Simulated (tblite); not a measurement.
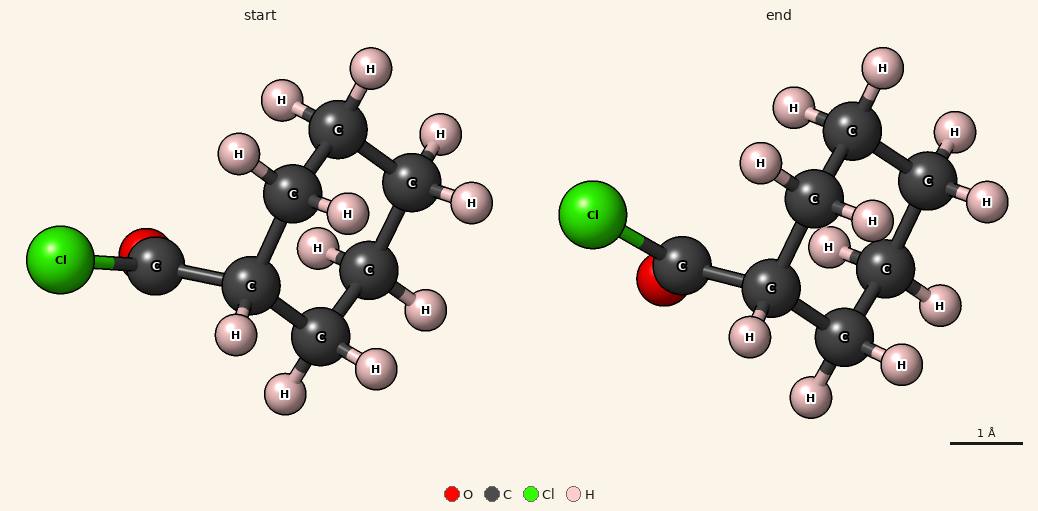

The structure of C7H11ClO before (left) and after (right) a relaxation, at one scale.

A ball-and-stick model, seen at a tilt.

All numbers below come from GFN2-xTB geometry optimisation, gas phase in tblite 0.8.0. 

Q: Summarise the run.

A: The atom that moves furthest after the best rigid fit is the Cl atom (0.69 Å). By element the largest moves are Cl 0.69 Å, O 0.33 Å, H 0.17 Å, C 0.15 Å. Some distances before and after: C–O 1.234 → 1.183 Å, C–C 1.529 → 1.498 Å, C–Cl 1.754 → 1.783 Å, C–H 1.109 → 1.091 Å. Among the angles between lasting bonds that change: O–C–C 123.7° → 129.4°, O–C–Cl 123.5° → 118.6°, C–C–H 106.5° → 109.5°. Groups turn about C–C by about 25°. After 74 geometry steps the energy has fallen by 22.4 kJ/mol.
